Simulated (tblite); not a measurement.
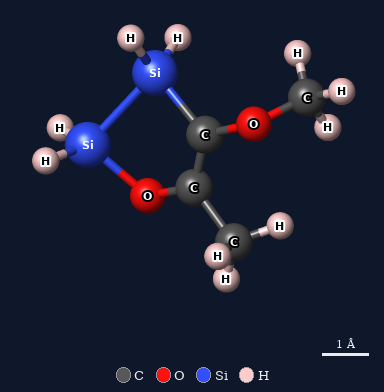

This is the input geometry for a relaxation of C4H10O2Si2. The picture is a ball-and-stick view, seen from a free direction.

Computed with GFN2-xTB geometry optimisation, gas phase in tblite.

```xyz
18

C    -2.4422   -0.6434    0.1711
O    -1.2276   -0.3612    0.7636
C    -0.0638   -0.2432   -0.0369
C     0.4323    0.9101   -0.3672
C    -0.2258    2.1912    0.1655
O     1.5312    0.9821   -1.1462
Si    2.5970   -0.3852   -1.0982
Si    0.7935   -1.7096   -0.7006
H    -3.2835   -0.7206    0.9238
H    -2.3916   -1.5648   -0.4382
H    -2.7093    0.1852   -0.5265
H     0.1050    2.3041    1.2081
H     0.1447    3.0328   -0.4149
H    -1.2940    2.0397    0.1163
H     3.4889   -0.3602    0.0490
H     3.2132   -0.7174   -2.3485
H     0.2390   -2.2319   -1.9285
H     1.0842   -2.7015    0.3319
```

Q: Predict the outcome.

A: After 139 geometry steps the energy has fallen by 92.1 kJ/mol. The atom that moves furthest after the best rigid fit is H11 (1.38 Å). Largest moves by element: H 1.38 Å, O 0.69 Å, C 0.39 Å, Si 0.21 Å. Among the contacts that change: O6–Si7 1.734 → 1.647 Å, C3–Si8 1.824 → 1.892 Å, C3–C4 1.298 → 1.345 Å, C1–H9 1.132 → 1.090 Å. Among the angles between lasting bonds that change: O6–Si7–H16 115.0° → 105.1°, Si8–Si7–H15 111.0° → 120.3°, H17–Si8–H18 115.6° → 106.9°. Among other motions, torsion angles change about O2–C3 by about 60°, C4–C5 by about 40°, O6–Si7 by about 30°.

Final geometry:

```xyz
18

C    -2.4380   -0.9970    0.0102
O    -1.5679    0.0515    0.3349
C    -0.2728   -0.0728   -0.1391
C     0.4966    1.0306   -0.1565
C     0.0485    2.3948    0.2610
O     1.7966    0.9779   -0.5626
Si    2.4904   -0.4280   -1.0680
Si    0.5855   -1.6607   -0.7054
H    -3.3905   -0.7559    0.4810
H    -2.0749   -1.9567    0.3937
H    -2.5815   -1.0808   -1.0729
H     0.6262    2.7306    1.1215
H     0.2129    3.1035   -0.5500
H    -1.0047    2.3647    0.5213
H     3.6553   -0.5999   -0.2011
H     2.9269   -0.1666   -2.4393
H    -0.1034   -2.2519   -1.8624
H     0.5860   -2.6770    0.3573
```

The end point in the same view:

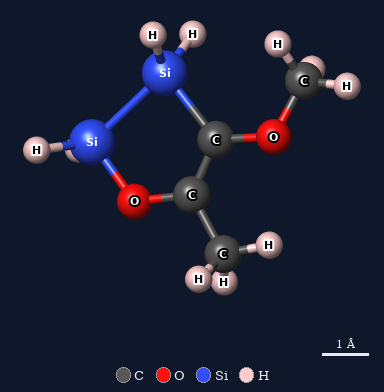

Run time: the GFN2-xTB geometry optimisation behind this (18 atoms in its input) took 2.1 s of wall time on one thread of Arm Neoverse N1, with a peak memory of 0.18 GiB. The host was shared with other jobs, which can slow a run.
